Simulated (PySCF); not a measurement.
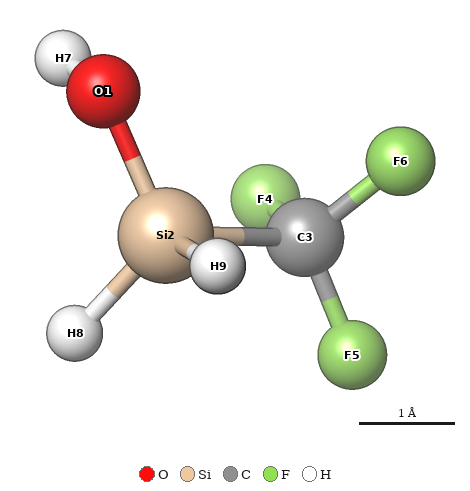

The input geometry of the first run (ball-and-stick view, seen at a tilt; atoms are numbered from 1 in the order of the input). Bond lengths as drawn: C–F 1.34 to 1.35 Å, C–Si 1.93 Å, H–O 0.96 Å, H–Si 1.48 to 1.49 Å and O–Si 1.66 Å.

# CH$_{3}$F$_{3}$OSi: one change and its effect

System: CH$_{3}$F$_{3}$OSi.
Method of the first run: GIAO PBE0/STO-3G NMR shielding, non-relativistic, gas phase (PySCF 2.14.0).

The geometry comes from this level: PBE0-D3(BJ)/def2-SVP. Text and figures count atoms from 1; the logs count them from 0 in places.

## Input file, the first run
```
{"job": {"kind": "nmr", "xc": "PBE0", "basis": "STO-3G", "pop": true}, "charge": 0, "multiplicity": 1}
O     -1.616987     0.876892     0.466321
Si    -0.754240    -0.325540    -0.276270
C      1.119317    -0.156233     0.157620
F      1.585192     1.056180    -0.199725
F      1.854633    -1.071253    -0.493977
F      1.366742    -0.302231     1.465215
H     -1.441537     1.785044     0.201893
H     -0.820895    -0.262426    -1.764145
H     -1.234410    -1.619276     0.262894
```

The first line tells a small driver script what to run in PySCF; the rest is the geometry in Å.

Launched with:
```bash
OMP_NUM_THREADS=1 python <driver script> task.json out
```

Hardware: 1 CPU thread, shared host.

## Output (the first run)
```
coarse grid: 8920 points
cycle   1  E = -694.2675903150  dE =  8.349e-01  |g| = 8.587e-01  |ddm| = 3.692e+00
cycle   2  E = -694.1261460089  dE =  1.414e-01  |g| = 1.174e+00  |ddm| = 2.667e+00
cycle   3  E = -694.5135987978  dE = -3.875e-01  |g| = 7.984e-02  |ddm| = 1.676e+00
cycle   4  E = -694.5154275595  dE = -1.829e-03  |g| = 3.997e-02  |ddm| = 1.849e-01
cycle   5  E = -694.5159470434  dE = -5.195e-04  |g| = 3.113e-03  |ddm| = 5.872e-02
cycle   6  E = -694.5159511433  dE = -4.100e-06  |g| = 7.580e-04  |ddm| = 8.176e-03
final grid: 85272 points
cycle   7  E = -694.4551608774  dE = -6.005e-06  |g| = 3.319e-03  |ddm| = 1.181e-02
cycle   8  E = -694.4551604504  dE =  4.270e-07  |g| = 3.520e-03  |ddm| = 9.186e-03
cycle   9  E = -694.4551642427  dE = -3.792e-06  |g| = 7.952e-05  |ddm| = 4.850e-03
cycle  10  E = -694.4551642446  dE = -1.944e-09  |g| = 3.329e-05  |ddm| = 1.594e-04
cycle  11  E = -694.4551642450  dE = -3.815e-10  |g| = 6.015e-06  |ddm| = 6.059e-05
converged SCF energy = -694.4551642450

GIAO shielding tensors (ppm)
atom      isotropic    diamagn.    paramagn.     s11        s22        s33       span
  0 O      419.716     375.189      44.527    300.007    440.649    518.492    218.485
  1 Si     565.488     868.088    -302.601    522.339    533.468    640.655    118.316
  2 C      134.859     257.164    -122.305    114.641    144.126    145.811     31.170
  3 F      393.518     455.577     -62.059    342.937    406.460    431.157     88.220
  4 F      392.096     454.395     -62.299    339.357    406.916    430.014     90.657
  5 F      393.614     454.572     -60.959    339.740    408.084    433.017     93.277
  6 H       35.870      30.038       5.832     27.984     32.593     47.034     19.050
  7 H       30.153      31.159      -1.006     25.875     27.923     36.660     10.785
  8 H       29.776      30.752      -0.976     25.644     27.390     36.296     10.653
```

For the second run the input was changed thus:
```diff
-"basis": "STO-3G"
+"basis": "6-31G"
```

Predict how the results change.

The total energy of the second run is 5659.7 kcal/mol lower, which measures the change of settings and not a stability. The HOMO goes from −3.96 to −8.98 eV. The LUMO goes from 6.82 to −0.07 eV. The dipole moment goes from 1.33 to 2.09 D. Of all shieldings, the largest change is that of F6, by −133.6 ppm. The SCF takes 12 iterations against 11. The basis functions go from 37 to 64.

## Output (the second run)
```
coarse grid: 8920 points
cycle   1  E = -703.2570104050  dE =  1.005e+00  |g| = 1.066e+00  |ddm| = 2.861e+00
cycle   2  E = -702.8591493173  dE =  3.979e-01  |g| = 1.815e+00  |ddm| = 2.373e+00
cycle   3  E = -703.4859301255  dE = -6.268e-01  |g| = 1.205e-01  |ddm| = 1.618e+00
cycle   4  E = -703.4877434889  dE = -1.813e-03  |g| = 7.810e-02  |ddm| = 1.693e-01
cycle   5  E = -703.4888068875  dE = -1.063e-03  |g| = 5.467e-03  |ddm| = 5.247e-02
cycle   6  E = -703.4888142294  dE = -7.342e-06  |g| = 2.198e-03  |ddm| = 7.921e-03
final grid: 85272 points
cycle   7  E = -703.4745313516  dE = -1.231e-05  |g| = 7.664e-03  |ddm| = 1.391e-02
cycle   8  E = -703.4745184776  dE =  1.287e-05  |g| = 1.146e-02  |ddm| = 1.380e-02
cycle   9  E = -703.4745418144  dE = -2.334e-05  |g| = 5.379e-04  |ddm| = 8.444e-03
cycle  10  E = -703.4745418618  dE = -4.740e-08  |g| = 1.338e-04  |ddm| = 4.996e-04
cycle  11  E = -703.4745418651  dE = -3.358e-09  |g| = 2.965e-05  |ddm| = 1.433e-04
cycle  12  E = -703.4745418654  dE = -2.399e-10  |g| = 4.519e-06  |ddm| = 3.799e-05
converged SCF energy = -703.4745418654

GIAO shielding tensors (ppm)
atom      isotropic    diamagn.    paramagn.     s11        s22        s33       span
  0 O      338.073     392.114     -54.041    288.208    340.004    386.006     97.798
  1 Si     442.857     877.959    -435.103    402.378    431.733    494.459     92.080
  2 C       67.075     248.376    -181.301     64.556     67.526     69.143      4.586
  3 F      260.792     474.522    -213.729    162.544    273.190    346.643    184.098
  4 F      263.217     474.007    -210.790    167.472    282.491    339.689    172.217
  5 F      260.023     473.695    -213.672    165.761    271.929    342.379    176.619
  6 H       32.225      28.766       3.459     23.847     27.766     45.061     21.214
  7 H       27.621      27.939      -0.318     23.717     26.088     33.057      9.340
  8 H       27.608      27.883      -0.275     23.965     25.818     33.042      9.077
```

## The two runs side by side

| quantity | the first run | the second run |
| --- | --- | --- |
| outcome | converged | converged |
| total energy (hartree) | −694.455164 | −703.474542 |
| HOMO (eV) | −3.96 | −8.98 |
| LUMO (eV) | 6.82 | −0.07 |
| dipole moment (D) | 1.33 | 2.09 |
| shielding of O1 (ppm) | 419.7 | 338.1 |
| shielding of Si2 (ppm) | 565.5 | 442.9 |
| shielding of C3 (ppm) | 134.9 | 67.1 |
| shielding of F4 (ppm) | 393.5 | 260.8 |
| shielding of F5 (ppm) | 392.1 | 263.2 |
| shielding of F6 (ppm) | 393.6 | 260.0 |
| shielding of H7 (ppm) | 35.9 | 32.2 |
| SCF iterations | 11 | 12 |
| basis functions | 37 | 64 |
| wall time (shared host) | 4.6 s | 9 s |

Hardware for the timed runs behind this: one thread of Arm Neoverse N1. The machines were shared with other jobs.
